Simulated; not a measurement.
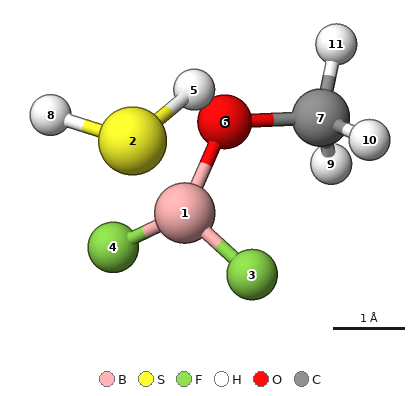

The input geometry (ball-and-stick view, seen at a tilt; atoms are numbered from 1 in the order of the input).

## Molecular dynamics of CH₅BF₂OS (part 1 of 5)

CH₅BF₂OS, computed with RKS PBE/def2-SVP.

It belongs to a series of runs on one base structure; here: dynamics from the highest image of the converged band. Figures and captions count atoms from 1; the log counts them from 0 in places.

### The program's output
```
Engine: dft, x86_64-unknown-linux-gnu
Functional definition: PBE
  parameter kappa = 0.804
  parameter beta = 0.06672455060314922
  exchange = pbe_x(kappa = kappa, mu = beta*pi^2/3)
  correlation = pbe_c(beta = beta)
1246 factors; their error is unknown
mean field evaluation 1: about -20083.4362 eV, gradient 5.7e1 eV
mean field evaluation 2: about -20069.0213 eV, gradient 1.0e2 eV
mean field evaluation 4: about -20089.5099 eV, gradient 5.9e0 eV
mean field evaluation 8: about -20089.5694 eV, gradient 1.4e-1 eV
mean field evaluation 16: about -20089.5086 eV, gradient 2.7e-4 eV
mean field -20089.50864638 eV, -738.2758255966 hartree, gradient 4.4e-5 eV, S^2 0.000000; 0 other end points of the search recorded, 0 dependent functions left out
the calculation of the forces begins
reference -20089.50867981 eV, -738.2758268251 hartree; 29, 29 occupied and 84, 84 virtual orbitals, 1246 factors
md step     0: t =     0.00 fs  T =   300.0 K  F+E_penalty+E_count = -20089.50864638 eV  E_kin = 0.349002 eV  conserved = -20089.15964439 eV  (29 SCF iters)
these checks for a lower state are left out or cut short: starts, cluster_reference, orbital_swaps, neighbouring_geometries, increment
1246 factors; their error is unknown
mean field -20089.50248387 eV, -738.2755991284 hartree, gradient 1.5e-5 eV, S^2 0.000000; 0 other end points of the search recorded, 0 dependent functions left out
the calculation of the forces begins
reference -20089.50251731 eV, -738.2756003572 hartree; 29, 29 occupied and 84, 84 virtual orbitals, 1246 factors
md step     1: t =     0.50 fs  T =   294.7 K  F+E_penalty+E_count = -20089.50248387 eV  E_kin = 0.342869 eV  conserved = -20089.15961473 eV  (31 SCF iters)
[... from here on the SCF iterations and repeated set-up lines of each step are left out, up to the last step ...]
md step     2: t =     1.00 fs  T =   279.7 K  F+E_penalty+E_count = -20089.48476609 eV  E_kin = 0.325341 eV  conserved = -20089.15942510 eV  (31 SCF iters)
md step     3: t =     1.50 fs  T =   257.5 K  F+E_penalty+E_count = -20089.45867136 eV  E_kin = 0.299566 eV  conserved = -20089.15910498 eV  (31 SCF iters)
md step     4: t =     2.00 fs  T =   232.6 K  F+E_penalty+E_count = -20089.42935288 eV  E_kin = 0.270617 eV  conserved = -20089.15873624 eV  (31 SCF iters)
md step     5: t =     2.50 fs  T =   209.9 K  F+E_penalty+E_count = -20089.40264916 eV  E_kin = 0.244218 eV  conserved = -20089.15843074 eV  (31 SCF iters)
md step     6: t =     3.00 fs  T =   193.5 K  F+E_penalty+E_count = -20089.38335475 eV  E_kin = 0.225067 eV  conserved = -20089.15828759 eV  (31 SCF iters)
md step     7: t =     3.50 fs  T =   185.1 K  F+E_penalty+E_count = -20089.37372364 eV  E_kin = 0.215380 eV  conserved = -20089.15834331 eV  (31 SCF iters)
md step     8: t =     4.00 fs  T =   184.3 K  F+E_penalty+E_count = -20089.37291760 eV  E_kin = 0.214363 eV  conserved = -20089.15855424 eV  (30 SCF iters)
md step     9: t =     4.50 fs  T =   188.1 K  F+E_penalty+E_count = -20089.37765826 eV  E_kin = 0.218836 eV  conserved = -20089.15882255 eV  (31 SCF iters)
md step    10: t =     5.00 fs  T =   193.1 K  F+E_penalty+E_count = -20089.38370999 eV  E_kin = 0.224664 eV  conserved = -20089.15904590 eV  (31 SCF iters)
md step    11: t =     5.50 fs  T =   196.3 K  F+E_penalty+E_count = -20089.38746534 eV  E_kin = 0.228308 eV  conserved = -20089.15915707 eV  (30 SCF iters)
md step    12: t =     6.00 fs  T =   195.9 K  F+E_penalty+E_count = -20089.38702367 eV  E_kin = 0.227886 eV  conserved = -20089.15913753 eV  (30 SCF iters)
md step    13: t =     6.50 fs  T =   192.1 K  F+E_penalty+E_count = -20089.38253358 eV  E_kin = 0.223525 eV  conserved = -20089.15900817 eV  (30 SCF iters)
md step    14: t =     7.00 fs  T =   186.6 K  F+E_penalty+E_count = -20089.37590451 eV  E_kin = 0.217090 eV  conserved = -20089.15881407 eV  (31 SCF iters)
md step    15: t =     7.50 fs  T =   181.8 K  F+E_penalty+E_count = -20089.37012127 eV  E_kin = 0.211512 eV  conserved = -20089.15860931 eV  (31 SCF iters)
md step    16: t =     8.00 fs  T =   180.5 K  F+E_penalty+E_count = -20089.36839581 eV  E_kin = 0.209951 eV  conserved = -20089.15844484 eV  (31 SCF iters)
md step    17: t =     8.50 fs  T =   184.8 K  F+E_penalty+E_count = -20089.37335257 eV  E_kin = 0.214994 eV  conserved = -20089.15835850 eV  (30 SCF iters)
md step    18: t =     9.00 fs  T =   196.0 K  F+E_penalty+E_count = -20089.38641618 eV  E_kin = 0.228048 eV  conserved = -20089.15836805 eV  (29 SCF iters)
md step    19: t =     9.50 fs  T =   214.1 K  F+E_penalty+E_count = -20089.40752257 eV  E_kin = 0.249056 eV  conserved = -20089.15846637 eV  (31 SCF iters)
md step    20: t =    10.00 fs  T =   237.7 K  F+E_penalty+E_count = -20089.43519832 eV  E_kin = 0.276567 eV  conserved = -20089.15863085 eV  (31 SCF iters)
md step    21: t =    10.50 fs  T =   264.8 K  F+E_penalty+E_count = -20089.46691327 eV  E_kin = 0.308083 eV  conserved = -20089.15883012 eV  (30 SCF iters)
md step    22: t =    11.00 fs  T =   292.7 K  F+E_penalty+E_count = -20089.49956293 eV  E_kin = 0.340526 eV  conserved = -20089.15903661 eV  (30 SCF iters)
md step    23: t =    11.50 fs  T =   318.6 K  F+E_penalty+E_count = -20089.52992277 eV  E_kin = 0.370694 eV  conserved = -20089.15922869 eV  (30 SCF iters)
md step    24: t =    12.00 fs  T =   340.1 K  F+E_penalty+E_count = -20089.55502083 eV  E_kin = 0.395634 eV  conserved = -20089.15938732 eV  (30 SCF iters)
md step    25: t =    12.50 fs  T =   355.0 K  F+E_penalty+E_count = -20089.57246929 eV  E_kin = 0.412979 eV  conserved = -20089.15949008 eV  (30 SCF iters)
md step    26: t =    13.00 fs  T =   362.2 K  F+E_penalty+E_count = -20089.58083469 eV  E_kin = 0.421326 eV  conserved = -20089.15950886 eV  (30 SCF iters)
md step    27: t =    13.50 fs  T =   361.6 K  F+E_penalty+E_count = -20089.58006574 eV  E_kin = 0.420648 eV  conserved = -20089.15941800 eV  (28 SCF iters)
md step    28: t =    14.00 fs  T =   354.7 K  F+E_penalty+E_count = -20089.57184771 eV  E_kin = 0.412634 eV  conserved = -20089.15921351 eV  (29 SCF iters)
md step    29: t =    14.50 fs  T =   344.4 K  F+E_penalty+E_count = -20089.55960654 eV  E_kin = 0.400675 eV  conserved = -20089.15893202 eV  (29 SCF iters)
md step    30: t =    15.00 fs  T =   334.6 K  F+E_penalty+E_count = -20089.54789107 eV  E_kin = 0.389238 eV  conserved = -20089.15865348 eV  (29 SCF iters)
md step    31: t =    15.50 fs  T =   328.9 K  F+E_penalty+E_count = -20089.54111967 eV  E_kin = 0.382644 eV  conserved = -20089.15847529 eV  (29 SCF iters)
md step    32: t =    16.00 fs  T =   329.8 K  F+E_penalty+E_count = -20089.54210839 eV  E_kin = 0.383646 eV  conserved = -20089.15846205 eV  (30 SCF iters)
md step    33: t =    16.50 fs  T =   337.4 K  F+E_penalty+E_count = -20089.55110573 eV  E_kin = 0.392498 eV  conserved = -20089.15860789 eV  (30 SCF iters)
md step    34: t =    17.00 fs  T =   349.9 K  F+E_penalty+E_count = -20089.56588553 eV  E_kin = 0.407047 eV  conserved = -20089.15883889 eV  (30 SCF iters)
md step    35: t =    17.50 fs  T =   364.3 K  F+E_penalty+E_count = -20089.58285565 eV  E_kin = 0.423800 eV  conserved = -20089.15905611 eV  (30 SCF iters)
md step    36: t =    18.00 fs  T =   377.7 K  F+E_penalty+E_count = -20089.59855531 eV  E_kin = 0.439368 eV  conserved = -20089.15918694 eV  (30 SCF iters)
md step    37: t =    18.50 fs  T =   388.2 K  F+E_penalty+E_count = -20089.61078519 eV  E_kin = 0.451574 eV  conserved = -20089.15921099 eV  (30 SCF iters)
md step    38: t =    19.00 fs  T =   395.3 K  F+E_penalty+E_count = -20089.61896748 eV  E_kin = 0.459814 eV  conserved = -20089.15915349 eV  (29 SCF iters)
md step    39: t =    19.50 fs  T =   399.5 K  F+E_penalty+E_count = -20089.62382067 eV  E_kin = 0.464764 eV  conserved = -20089.15905706 eV  (30 SCF iters)
md step    40: t =    20.00 fs  T =   402.1 K  F+E_penalty+E_count = -20089.62674129 eV  E_kin = 0.467785 eV  conserved = -20089.15895666 eV  (30 SCF iters)
md step    41: t =    20.50 fs  T =   404.4 K  F+E_penalty+E_count = -20089.62927113 eV  E_kin = 0.470403 eV  conserved = -20089.15886845 eV  (29 SCF iters)
md step    42: t =    21.00 fs  T =   407.5 K  F+E_penalty+E_count = -20089.63281461 eV  E_kin = 0.474017 eV  conserved = -20089.15879792 eV  (28 SCF iters)
md step    43: t =    21.50 fs  T =   412.4 K  F+E_penalty+E_count = -20089.63851463 eV  E_kin = 0.479762 eV  conserved = -20089.15875221 eV  (30 SCF iters)
md step    44: t =    22.00 fs  T =   419.8 K  F+E_penalty+E_count = -20089.64710508 eV  E_kin = 0.488358 eV  conserved = -20089.15874754 eV  (30 SCF iters)
md step    45: t =    22.50 fs  T =   429.7 K  F+E_penalty+E_count = -20089.65865330 eV  E_kin = 0.499853 eV  conserved = -20089.15880013 eV  (30 SCF iters)
md step    46: t =    23.00 fs  T =   441.3 K  F+E_penalty+E_count = -20089.67231223 eV  E_kin = 0.513398 eV  conserved = -20089.15891414 eV  (30 SCF iters)
md step    47: t =    23.50 fs  T =   453.2 K  F+E_penalty+E_count = -20089.68627788 eV  E_kin = 0.527205 eV  conserved = -20089.15907260 eV  (30 SCF iters)
md step    48: t =    24.00 fs  T =   463.2 K  F+E_penalty+E_count = -20089.69806081 eV  E_kin = 0.538816 eV  conserved = -20089.15924457 eV  (31 SCF iters)
md step    49: t =    24.50 fs  T =   469.0 K  F+E_penalty+E_count = -20089.70498317 eV  E_kin = 0.545588 eV  conserved = -20089.15939512 eV  (31 SCF iters)
md step    50: t =    25.00 fs  T =   468.7 K  F+E_penalty+E_count = -20089.70473674 eV  E_kin = 0.545243 eV  conserved = -20089.15949420 eV  (31 SCF iters)
md step    51: t =    25.50 fs  T =   461.1 K  F+E_penalty+E_count = -20089.69587851 eV  E_kin = 0.536363 eV  conserved = -20089.15951575 eV  (31 SCF iters)
md step    52: t =    26.00 fs  T =   446.0 K  F+E_penalty+E_count = -20089.67823902 eV  E_kin = 0.518799 eV  conserved = -20089.15944032 eV  (31 SCF iters)
md step    53: t =    26.50 fs  T =   424.6 K  F+E_penalty+E_count = -20089.65320435 eV  E_kin = 0.493941 eV  conserved = -20089.15926286 eV  (31 SCF iters)
md step    54: t =    27.00 fs  T =   399.5 K  F+E_penalty+E_count = -20089.62374306 eV  E_kin = 0.464735 eV  conserved = -20089.15900761 eV  (30 SCF iters)
md step    55: t =    27.50 fs  T =   374.1 K  F+E_penalty+E_count = -20089.59397391 eV  E_kin = 0.435237 eV  conserved = -20089.15873676 eV  (30 SCF iters)
md step    56: t =    28.00 fs  T =   352.1 K  F+E_penalty+E_count = -20089.56818259 eV  E_kin = 0.409648 eV  conserved = -20089.15853505 eV  (30 SCF iters)
md step    57: t =    28.50 fs  T =   336.2 K  F+E_penalty+E_count = -20089.54953225 eV  E_kin = 0.391062 eV  conserved = -20089.15847068 eV  (30 SCF iters)
md step    58: t =    29.00 fs  T =   327.1 K  F+E_penalty+E_count = -20089.53905021 eV  E_kin = 0.380495 eV  conserved = -20089.15855478 eV  (30 SCF iters)
md step    59: t =    29.50 fs  T =   323.8 K  F+E_penalty+E_count = -20089.53547612 eV  E_kin = 0.376745 eV  conserved = -20089.15873083 eV  (31 SCF iters)
md step    60: t =    30.00 fs  T =   324.2 K  F+E_penalty+E_count = -20089.53610233 eV  E_kin = 0.377193 eV  conserved = -20089.15890964 eV  (30 SCF iters)
md step    61: t =    30.50 fs  T =   325.9 K  F+E_penalty+E_count = -20089.53811120 eV  E_kin = 0.379091 eV  conserved = -20089.15901986 eV  (30 SCF iters)
md step    62: t =    31.00 fs  T =   327.2 K  F+E_penalty+E_count = -20089.53965002 eV  E_kin = 0.380606 eV  conserved = -20089.15904384 eV  (30 SCF iters)
md step    63: t =    31.50 fs  T =   327.6 K  F+E_penalty+E_count = -20089.54013239 eV  E_kin = 0.381120 eV  conserved = -20089.15901287 eV  (30 SCF iters)
md step    64: t =    32.00 fs  T =   327.4 K  F+E_penalty+E_count = -20089.53981754 eV  E_kin = 0.380845 eV  conserved = -20089.15897244 eV  (29 SCF iters)
md step    65: t =    32.50 fs  T =   326.8 K  F+E_penalty+E_count = -20089.53915180 eV  E_kin = 0.380202 eV  conserved = -20089.15894957 eV  (30 SCF iters)
md step    66: t =    33.00 fs  T =   326.2 K  F+E_penalty+E_count = -20089.53837684 eV  E_kin = 0.379438 eV  conserved = -20089.15893876 eV  (31 SCF iters)
md step    67: t =    33.50 fs  T =   325.5 K  F+E_penalty+E_count = -20089.53760248 eV  E_kin = 0.378686 eV  conserved = -20089.15891650 eV  (31 SCF iters)
md step    68: t =    34.00 fs  T =   325.2 K  F+E_penalty+E_count = -20089.53714598 eV  E_kin = 0.378281 eV  conserved = -20089.15886501 eV  (30 SCF iters)
md step    69: t =    34.50 fs  T =   325.8 K  F+E_penalty+E_count = -20089.53778474 eV  E_kin = 0.378995 eV  conserved = -20089.15878967 eV  (30 SCF iters)
md step    70: t =    35.00 fs  T =   328.3 K  F+E_penalty+E_count = -20089.54067748 eV  E_kin = 0.381961 eV  conserved = -20089.15871608 eV  (30 SCF iters)
md step    71: t =    35.50 fs  T =   333.8 K  F+E_penalty+E_count = -20089.54696074 eV  E_kin = 0.388280 eV  conserved = -20089.15868044 eV  (31 SCF iters)
md step    72: t =    36.00 fs  T =   342.5 K  F+E_penalty+E_count = -20089.55718321 eV  E_kin = 0.398468 eV  conserved = -20089.15871511 eV  (31 SCF iters)
md step    73: t =    36.50 fs  T =   354.1 K  F+E_penalty+E_count = -20089.57079916 eV  E_kin = 0.411961 eV  conserved = -20089.15883795 eV  (30 SCF iters)
md step    74: t =    37.00 fs  T =   366.9 K  F+E_penalty+E_count = -20089.58590393 eV  E_kin = 0.426861 eV  conserved = -20089.15904331 eV  (29 SCF iters)
md step    75: t =    37.50 fs  T =   378.3 K  F+E_penalty+E_count = -20089.59934672 eV  E_kin = 0.440051 eV  conserved = -20089.15929615 eV  (30 SCF iters)
md step    76: t =    38.00 fs  T =   384.9 K  F+E_penalty+E_count = -20089.60729861 eV  E_kin = 0.447765 eV  conserved = -20089.15953345 eV  (30 SCF iters)
md step    77: t =    38.50 fs  T =   383.9 K  F+E_penalty+E_count = -20089.60625763 eV  E_kin = 0.446584 eV  conserved = -20089.15967351 eV  (29 SCF iters)
md step    78: t =    39.00 fs  T =   373.6 K  F+E_penalty+E_count = -20089.59432079 eV  E_kin = 0.434681 eV  conserved = -20089.15963930 eV  (28 SCF iters)
md step    79: t =    39.50 fs  T =   355.0 K  F+E_penalty+E_count = -20089.57233282 eV  E_kin = 0.412936 eV  conserved = -20089.15939700 eV  (30 SCF iters)
md step    80: t =    40.00 fs  T =   331.2 K  F+E_penalty+E_count = -20089.54433456 eV  E_kin = 0.385343 eV  conserved = -20089.15899185 eV  (29 SCF iters)
md step    81: t =    40.50 fs  T =   307.9 K  F+E_penalty+E_count = -20089.51680075 eV  E_kin = 0.358249 eV  conserved = -20089.15855213 eV  (30 SCF iters)
md step    82: t =    41.00 fs  T =   290.9 K  F+E_penalty+E_count = -20089.49664101 eV  E_kin = 0.338399 eV  conserved = -20089.15824233 eV  (30 SCF iters)
md step    83: t =    41.50 fs  T =   284.1 K  F+E_penalty+E_count = -20089.48869735 eV  E_kin = 0.330518 eV  conserved = -20089.15817943 eV  (30 SCF iters)
md step    84: t =    42.00 fs  T =   288.5 K  F+E_penalty+E_count = -20089.49397834 eV  E_kin = 0.335610 eV  conserved = -20089.15836876 eV  (29 SCF iters)
md step    85: t =    42.50 fs  T =   301.6 K  F+E_penalty+E_count = -20089.50957551 eV  E_kin = 0.350870 eV  conserved = -20089.15870595 eV  (30 SCF iters)
md step    86: t =    43.00 fs  T =   319.1 K  F+E_penalty+E_count = -20089.53022557 eV  E_kin = 0.371182 eV  conserved = -20089.15904335 eV  (30 SCF iters)
md step    87: t =    43.50 fs  T =   336.4 K  F+E_penalty+E_count = -20089.55055799 eV  E_kin = 0.391292 eV  conserved = -20089.15926601 eV  (30 SCF iters)
md step    88: t =    44.00 fs  T =   350.3 K  F+E_penalty+E_count = -20089.56689355 eV  E_kin = 0.407563 eV  conserved = -20089.15933058 eV  (30 SCF iters)
md step    89: t =    44.50 fs  T =   359.9 K  F+E_penalty+E_count = -20089.57797712 eV  E_kin = 0.418717 eV  conserved = -20089.15926012 eV  (30 SCF iters)
md step    90: t =    45.00 fs  T =   365.8 K  F+E_penalty+E_count = -20089.58469154 eV  E_kin = 0.425579 eV  conserved = -20089.15911260 eV  (29 SCF iters)
md step    91: t =    45.50 fs  T =   369.8 K  F+E_penalty+E_count = -20089.58918996 eV  E_kin = 0.430239 eV  conserved = -20089.15895145 eV  (30 SCF iters)
md step    92: t =    46.00 fs  T =   374.0 K  F+E_penalty+E_count = -20089.59390955 eV  E_kin = 0.435084 eV  conserved = -20089.15882548 eV  (29 SCF iters)
md step    93: t =    46.50 fs  T =   380.0 K  F+E_penalty+E_count = -20089.60078600 eV  E_kin = 0.442024 eV  conserved = -20089.15876165 eV  (30 SCF iters)
md step    94: t =    47.00 fs  T =   388.6 K  F+E_penalty+E_count = -20089.61080901 eV  E_kin = 0.452045 eV  conserved = -20089.15876389 eV  (30 SCF iters)
md step    95: t =    47.50 fs  T =   399.8 K  F+E_penalty+E_count = -20089.62393763 eV  E_kin = 0.465119 eV  conserved = -20089.15881857 eV  (30 SCF iters)
md step    96: t =    48.00 fs  T =   412.9 K  F+E_penalty+E_count = -20089.63930159 eV  E_kin = 0.480399 eV  conserved = -20089.15890260 eV  (29 SCF iters)
md step    97: t =    48.50 fs  T =   426.8 K  F+E_penalty+E_count = -20089.65555097 eV  E_kin = 0.496554 eV  conserved = -20089.15899668 eV  (29 SCF iters)
md step    98: t =    49.00 fs  T =   440.2 K  F+E_penalty+E_count = -20089.67115857 eV  E_kin = 0.512064 eV  conserved = -20089.15909460 eV  (29 SCF iters)
md step    99: t =    49.50 fs  T =   451.6 K  F+E_penalty+E_count = -20089.68451523 eV  E_kin = 0.525308 eV  conserved = -20089.15920700 eV  (29 SCF iters)
md step   100: t =    50.00 fs  T =   459.4 K  F+E_penalty+E_count = -20089.69379851 eV  E_kin = 0.534454 eV  conserved = -20089.15934458 eV  (30 SCF iters)
md step   101: t =    50.50 fs  T =   461.9 K  F+E_penalty+E_count = -20089.69685492 eV  E_kin = 0.537362 eV  conserved = -20089.15949316 eV  (30 SCF iters)
md step   102: t =    51.00 fs  T =   457.2 K  F+E_penalty+E_count = -20089.69146298 eV  E_kin = 0.531865 eV  conserved = -20089.15959815 eV  (29 SCF iters)
md step   103: t =    51.50 fs  T =   444.1 K  F+E_penalty+E_count = -20089.67617064 eV  E_kin = 0.516587 eV  conserved = -20089.15958403 eV  (29 SCF iters)
md step   104: t =    52.00 fs  T =   422.9 K  F+E_penalty+E_count = -20089.65142316 eV  E_kin = 0.492025 eV  conserved = -20089.15939807 eV  (30 SCF iters)
md step   105: t =    52.50 fs  T =   396.5 K  F+E_penalty+E_count = -20089.62030833 eV  E_kin = 0.461252 eV  conserved = -20089.15905630 eV  (30 SCF iters)
md step   106: t =    53.00 fs  T =   369.3 K  F+E_penalty+E_count = -20089.58825613 eV  E_kin = 0.429600 eV  conserved = -20089.15865565 eV  (30 SCF iters)
md step   107: t =    53.50 fs  T =   346.6 K  F+E_penalty+E_count = -20089.56153300 eV  E_kin = 0.403195 eV  conserved = -20089.15833813 eV  (29 SCF iters)
md step   108: t =    54.00 fs  T =   332.5 K  F+E_penalty+E_count = -20089.54507419 eV  E_kin = 0.386851 eV  conserved = -20089.15822366 eV  (30 SCF iters)
md step   109: t =    54.50 fs  T =   328.6 K  F+E_penalty+E_count = -20089.54065992 eV  E_kin = 0.382310 eV  conserved = -20089.15835011 eV  (29 SCF iters)
md step   110: t =    55.00 fs  T =   333.2 K  F+E_penalty+E_count = -20089.54632599 eV  E_kin = 0.387667 eV  conserved = -20089.15865851 eV  (30 SCF iters)
md step   111: t =    55.50 fs  T =   342.3 K  F+E_penalty+E_count = -20089.55723646 eV  E_kin = 0.398207 eV  conserved = -20089.15902976 eV  (30 SCF iters)
md step   112: t =    56.00 fs  T =   350.8 K  F+E_penalty+E_count = -20089.56749398 eV  E_kin = 0.408152 eV  conserved = -20089.15934181 eV  (30 SCF iters)
md step   113: t =    56.50 fs  T =   354.6 K  F+E_penalty+E_count = -20089.57203745 eV  E_kin = 0.412525 eV  conserved = -20089.15951259 eV  (30 SCF iters)
md step   114: t =    57.00 fs  T =   351.1 K  F+E_penalty+E_count = -20089.56797230 eV  E_kin = 0.408461 eV  conserved = -20089.15951124 eV  (30 SCF iters)
md step   115: t =    57.50 fs  T =   340.2 K  F+E_penalty+E_count = -20089.55510485 eV  E_kin = 0.395751 eV  conserved = -20089.15935377 eV  (30 SCF iters)
md step   116: t =    58.00 fs  T =   323.8 K  F+E_penalty+E_count = -20089.53573257 eV  E_kin = 0.376641 eV  conserved = -20089.15909179 eV  (30 SCF iters)
md step   117: t =    58.50 fs  T =   305.2 K  F+E_penalty+E_count = -20089.51384300 eV  E_kin = 0.355041 eV  conserved = -20089.15880179 eV  (30 SCF iters)
md step   118: t =    59.00 fs  T =   288.3 K  F+E_penalty+E_count = -20089.49390936 eV  E_kin = 0.335343 eV  conserved = -20089.15856642 eV  (30 SCF iters)
md step   119: t =    59.50 fs  T =   276.1 K  F+E_penalty+E_count = -20089.47958982 eV  E_kin = 0.321142 eV  conserved = -20089.15844737 eV  (30 SCF iters)
md step   120: t =    60.00 fs  T =   270.2 K  F+E_penalty+E_count = -20089.47275645 eV  E_kin = 0.314294 eV  conserved = -20089.15846265 eV  (30 SCF iters)
```

Run time: the PBE/def2-SVP dynamics run behind this (11 atoms in its input) took 3.3 min (wall time) on 2 threads of Intel Xeon 6975P-C (Granite Rapids), with a peak memory of 0.16 GiB. The command was `dft run input.yaml --threads 2 --pin off --max-ram 3072MiB --backend cpu --events-out ev --progress --plain --runs-dir out`. The host was shared, so the time is rough. The program was a development build.
